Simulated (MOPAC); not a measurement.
# C2HBrFO+ (SMILES [O+]#CC(F)Br) at PM6

Aim: the electrostatic solvation energy at fixed shape (COSMO, chloroform) of C2HBrFO+ at PM6, from 2 runs. 

The calculation is run with MOPAC 23.2.5.

8 further runs of the same task are left out: 4 that didn't finish, 4 set aside as unsound or not needed.

## 1. The molecule

C2HBrFO+ has 6 atoms, charge +1, and is taken as a singlet. As SMILES, `[O+]#CC(F)Br`. The coordinates come from a GFN2-xTB relaxation.

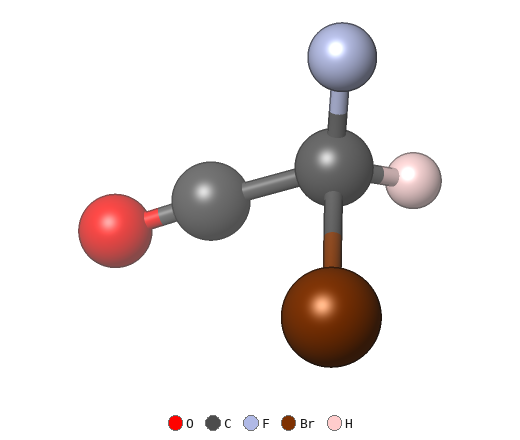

The structure, seen from a chosen angle (oxygen red, carbon dark grey, fluorine light blue, bromine brown, hydrogen pink).

## 2. Energy and gradient at PM6

Input file run.mop:

```
1SCF BONDS CHARGE=1 GRADIENTS DISP PM6 AUX(PRECISION=9) THREADS=1
C2HBrFO charge 1

O -1.190920 1 -1.670690 1 -0.266420 1
C -0.484900 1 -0.839310 1 -0.035790 1
C 0.386180 1 0.262910 1 0.234180 1
F 1.640400 1 0.108720 1 -0.132500 1
Br -0.666590 1 1.454410 1 -1.055940 1
H 0.315830 1 0.683960 1 1.256460 1
```

Launch:

```console
$ mopac run.mop
```

run.out:

```text
MOPAC v23.2.5
PM6 CALCULATION RESULTS

 *  PM6        - The PM6 Hamiltonian to be used
 *
 *
 *
 *                 CHARGE ON SYSTEM = +1
 *
 *
 *
 *  1SCF       - DO 1 SCF AND THEN STOP
 *  THREADS=1  - MULTI-THREADING NOT USED
 *  AUX        - OUTPUT AUXILIARY INFORMATION
 *  GRADIENTS  - ALL GRADIENTS TO BE PRINTED
 *  DISP       - PRINT DISPERSION AND HYDROGEN BOND ENERGIES
 *  BONDS      - FINAL BOND-ORDER MATRIX TO BE PRINTED
1SCF BONDS CHARGE=1 GRADIENTS DISP PM6 AUX(PRECISION=9) THREADS=1
 C2HBrFO charge 1

   ATOM   CHEMICAL          X               Y               Z
  NUMBER   SYMBOL      (ANGSTROMS)     (ANGSTROMS)     (ANGSTROMS)

     1       O         -1.19092000  *  -1.67069000  *  -0.26642000  *
     2       C         -0.48490000  *  -0.83931000  *  -0.03579000  *
     3       C          0.38618000  *   0.26291000  *   0.23418000  *
     4       F          1.64040000  *   0.10872000  *  -0.13250000  *
     5      Br         -0.66659000  *   1.45441000  *  -1.05594000  *
     6       H          0.31583000  *   0.68396000  *   1.25646000  *

          CARTESIAN COORDINATES

    NO.       ATOM           X           Y           Z

     1         O         -1.1909     -1.6707     -0.2664
     2         C         -0.4849     -0.8393     -0.0358
     3         C          0.3862      0.2629      0.2342
     4         F          1.6404      0.1087     -0.1325
     5        Br         -0.6666      1.4544     -1.0559
     6         H          0.3158      0.6840      1.2565

           Empirical Formula: C2 H O F Br  =     6 atoms

      MOLECULAR POINT GROUP   :   C1

      RHF CALCULATION, NO. OF DOUBLY OCCUPIED LEVELS = 14

 -------------------------------------------------------------------------------
 1SCF BONDS CHARGE=1 GRADIENTS DISP PM6 AUX(PRECISION=9) THREADS=1
 C2HBrFO charge 1

     1SCF WAS SPECIFIED, SO BFGS WAS NOT USED
     SCF FIELD WAS ACHIEVED

                              PM6 CALCULATION

          FINAL HEAT OF FORMATION =        145.18186 KCAL/MOL =     607.44089 KJ/MOL

          TOTAL ENERGY            =     -28577.59740 KCAL/MOL = ELECTRONIC ENERGY + CORE-CORE REPULSION
          ENERGY OF ATOMS         =      28722.77926 KCAL/MOL
                              SUM =        145.18186 KCAL/MOL
          DISPERSION ENERGY       =          0.00000 KCAL/MOL
                              SUM =        145.18186 KCAL/MOL = FINAL HEAT OF FORMATION

          TOTAL ENERGY            =      -1239.24191 EV
          ELECTRONIC ENERGY       =      -3153.82869 EV
          CORE-CORE REPULSION     =       1914.58678 EV
          COSMO AREA              =        110.69 SQUARE ANGSTROMS
          COSMO VOLUME            =         96.81 CUBIC ANGSTROMS

          GRADIENT NORM           =         91.07488          =       37.18116 PER ATOM
          IONIZATION POTENTIAL    =         16.472944 EV
          HOMO LUMO ENERGIES (EV) =        -16.473 -7.644
          NO. OF FILLED LEVELS    =         14
          MOLECULAR WEIGHT        =        139.9317         POINT GROUP:  C1

          MOLECULAR DIMENSIONS (Angstroms)

            Atom       Atom       Distance
            F     4    O     1     3.34673
           Br     5    H     6     2.57715
            F     4    H     6     1.70844

          SCF CALCULATIONS        =          1

          WALL-CLOCK TIME         =      0.020 SECONDS
          COMPUTATION TIME        =      0.014 SECONDS

          LARGEST ATOMIC GRADIENTS

          Atom     Label                     Cartesian Gradients           Cartesian Coordinates       |Gradient|
                                           X          Y          Z        X          Y          Z

             3       C                  37.828    -43.286     17.643    0.38618    0.26291    0.23418     60.132
             1       O                  30.426     35.461      9.052   -1.19092   -1.67069   -0.26642     47.594
             4       F                 -34.827     10.608      8.148    1.64040    0.10872   -0.13250     37.307
             2       C                 -20.648      2.666     -8.778   -0.48490   -0.83931   -0.03579     22.594
             6       H                  -1.430     -5.729    -15.005    0.31583    0.68396    1.25646     16.125
             5      Br                 -11.350      0.280    -11.061   -0.66659    1.45441   -1.05594     15.850

       FINAL  POINT  AND  DERIVATIVES

   PARAMETER     ATOM    TYPE            VALUE        GRADIENT
      1          1  O    CARTESIAN X    -1.190920     30.425893  KCAL/ANGSTROM
      2          1  O    CARTESIAN Y    -1.670690     35.461267  KCAL/ANGSTROM
      3          1  O    CARTESIAN Z    -0.266420      9.052335  KCAL/ANGSTROM
      4          2  C    CARTESIAN X    -0.484900    -20.647938  KCAL/ANGSTROM
      5          2  C    CARTESIAN Y    -0.839310      2.666217  KCAL/ANGSTROM
      6          2  C    CARTESIAN Z    -0.035790     -8.777889  KCAL/ANGSTROM
      7          3  C    CARTESIAN X     0.386180     37.828351  KCAL/ANGSTROM
      8          3  C    CARTESIAN Y     0.262910    -43.285803  KCAL/ANGSTROM
      9          3  C    CARTESIAN Z     0.234180     17.642549  KCAL/ANGSTROM
     10          4  F    CARTESIAN X     1.640400    -34.826569  KCAL/ANGSTROM
     11          4  F    CARTESIAN Y     0.108720     10.607936  KCAL/ANGSTROM
     12          4  F    CARTESIAN Z    -0.132500      8.148132  KCAL/ANGSTROM
     13          5 Br    CARTESIAN X    -0.666590    -11.349786  KCAL/ANGSTROM
     14          5 Br    CARTESIAN Y     1.454410      0.279867  KCAL/ANGSTROM
     15          5 Br    CARTESIAN Z    -1.055940    -11.060599  KCAL/ANGSTROM
     16          6  H    CARTESIAN X     0.315830     -1.429951  KCAL/ANGSTROM
     17          6  H    CARTESIAN Y     0.683960     -5.729485  KCAL/ANGSTROM
     18          6  H    CARTESIAN Z     1.256460    -15.004529  KCAL/ANGSTROM

   ATOM   CHEMICAL          X               Y               Z
  NUMBER   SYMBOL      (ANGSTROMS)     (ANGSTROMS)     (ANGSTROMS)

     1       O         -1.19092000  *  -1.67069000  *  -0.26642000  *
     2       C         -0.48490000  *  -0.83931000  *  -0.03579000  *
     3       C          0.38618000  *   0.26291000  *   0.23418000  *
     4       F          1.64040000  *   0.10872000  *  -0.13250000  *
     5      Br         -0.66659000  *   1.45441000  *  -1.05594000  *
     6       H          0.31583000  *   0.68396000  *   1.25646000  *

                             CARTESIAN COORDINATES

   1    O       -1.190920000    -1.670690000    -0.266420000
   2    C       -0.484900000    -0.839310000    -0.035790000
   3    C        0.386180000     0.262910000     0.234180000
   4    F        1.640400000     0.108720000    -0.132500000
   5   Br       -0.666590000     1.454410000    -1.055940000
   6    H        0.315830000     0.683960000     1.256460000

           Empirical Formula: C2 H O F Br  =     6 atoms

      MOLECULAR POINT GROUP   :   C1

                  EIGENVALUES
 -49.16173 -43.66905 -35.00124 -30.50111 -27.59436 -24.94816 -24.53105 -23.95199
 -23.23785 -22.49456 -20.94243 -18.73330 -16.61105 -16.47294  -7.64369  -7.35548
  -6.61830  -5.61461  -3.32288  -3.10653  -1.65912 105.95832 106.04974 106.14287
 106.55948 106.57320

              NET ATOMIC CHARGES AND DIPOLE CONTRIBUTIONS

  ATOM NO.   TYPE          CHARGE      No. of ELECS.   s-Pop       p-Pop       d-Pop
    1          O           0.155282        5.8447     1.82991     4.01481
    2          C           0.497966        3.5020     1.19210     2.30993
    3          C          -0.058226        4.0582     1.14571     2.91251
    4          F           0.029194        6.9708     1.97175     4.99906
    5         Br           0.111330        6.8887     1.99418     4.88612     0.00837
    6          H           0.264453        0.7355     0.73555
 DIPOLE           X         Y         Z       TOTAL
 POINT-CHG.    -0.439    -4.594     3.667     5.894
 HYBRID        -0.494    -0.227    -0.585     0.799
 SUM           -0.933    -4.821     3.082     5.797

          ATOMIC ORBITAL ELECTRON POPULATIONS

     Atom    s        px        py        pz      x^2-y^2     xz        z^2       yz        xy
    1  O   1.82991   1.32824   1.30871   1.37786
    2  C   1.19210   0.80281   0.79716   0.70996
    3  C   1.14571   0.89581   0.90078   1.11592
    4  F   1.97175   1.12754   1.95567   1.91585
    5 Br   1.99418   1.66312   1.63866   1.58434   0.00147   0.00162   0.00111   0.00257   0.00159
    6  H   0.73555

          BONDING CONTRIBUTION OF EACH M.O.

  0.1950  1.3291  1.6173  0.1473  1.2270  1.4382  1.5614  0.9343  0.7763  1.4969
  0.9638  1.5785  0.1526  0.0926 -1.9206 -1.8340 -1.9364 -2.0816 -1.9092 -1.9413
 -1.8617 -0.0078 -0.0038 -0.0114 -0.0008 -0.0016

            (VALENCIES)   BOND ORDERS

     1  O     (2.745)     2  C 2.597     3  C 0.063     5 Br 0.058     4  F 0.015     6  H 0.011

     2  C     (3.721)     1  O 2.597     3  C 0.989     5 Br 0.098     4  F 0.027     6  H 0.011

     3  C     (3.894)     4  F 1.026     2  C 0.989     5 Br 0.916     6  H 0.900     1  O 0.063

     4  F     (1.109)     3  C 1.026     5 Br 0.036     2  C 0.027     1  O 0.015

     5 Br     (1.111)     3  C 0.916     2  C 0.098     1  O 0.058     4  F 0.036

     6  H     (0.930)     3  C 0.900     1  O 0.011     2  C 0.011

 *                    *
 * JOB ENDED NORMALLY *
 *                    *

 TOTAL JOB TIME:             0.04 SECONDS

 == MOPAC DONE ==
```

Wall time 0.04 s (1 thread of Arm Neoverse N1, shared host).

[end of part 1 of 2]
